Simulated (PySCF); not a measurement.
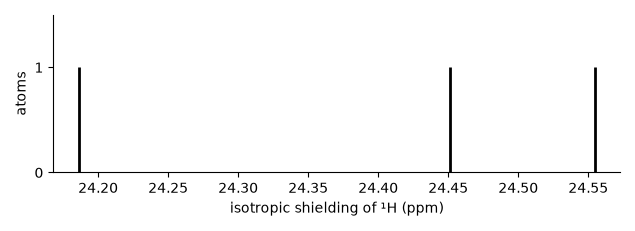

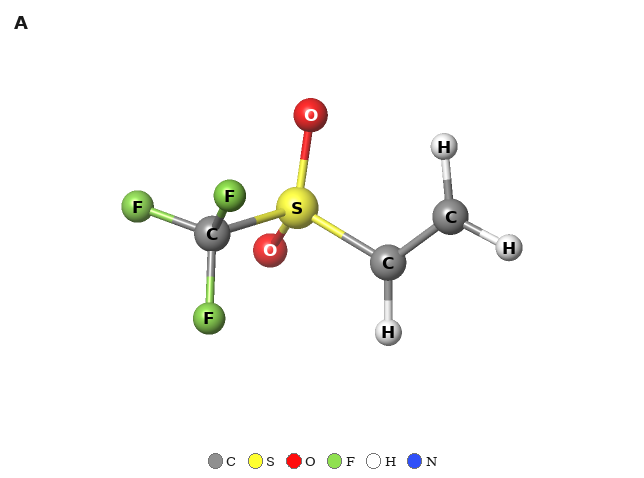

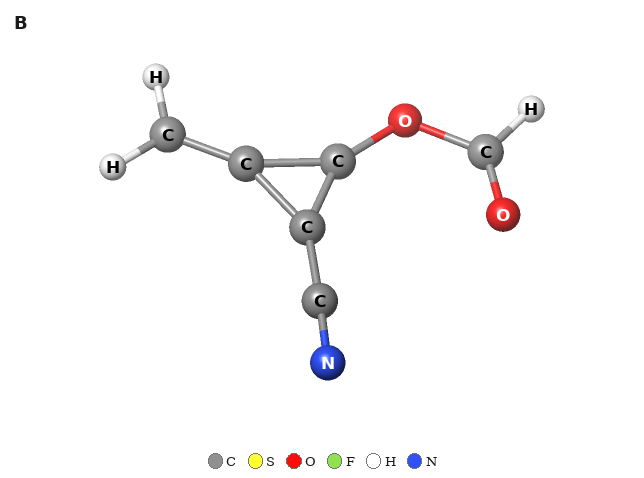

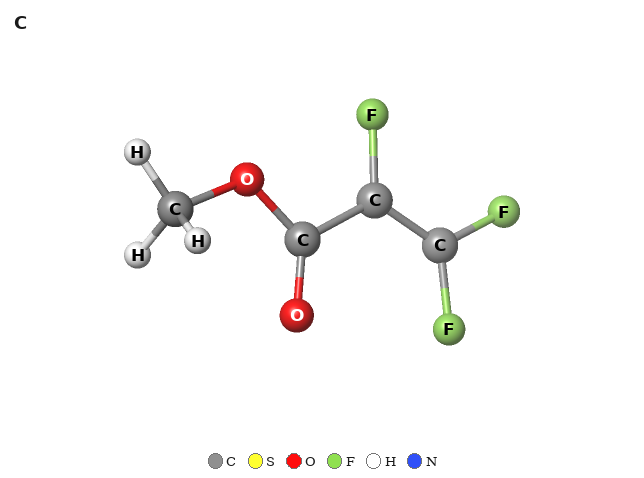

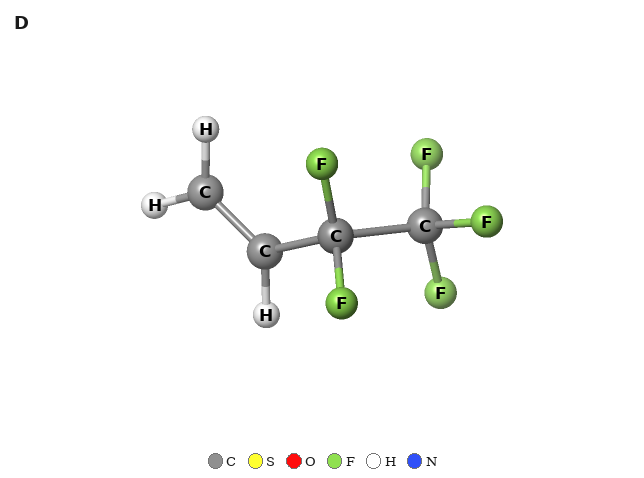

The sticks are computed shieldings of one of the molecules, for one fixed geometry (PBE0-D3(BJ)/def2-SVP) with near-equal lines merged to their mean. Low shielding means a high chemical shift. Method: GIAO PBE0/pcSseg-1 NMR shielding, non-relativistic, gas phase (PySCF 2.14.0).

**Match the spectrum to a structure.**

A, `C=CS(=O)(=O)C(F)(F)F`. Its 3 H atoms give lines at 24.19, 24.45, 24.55 ppm.

Timing: 4 timed runs behind this (PBE0/pcSseg-1 NMR shielding; inputs of 12 atoms) needed 16 to 22 s of wall time each, on one thread (processor not recorded).
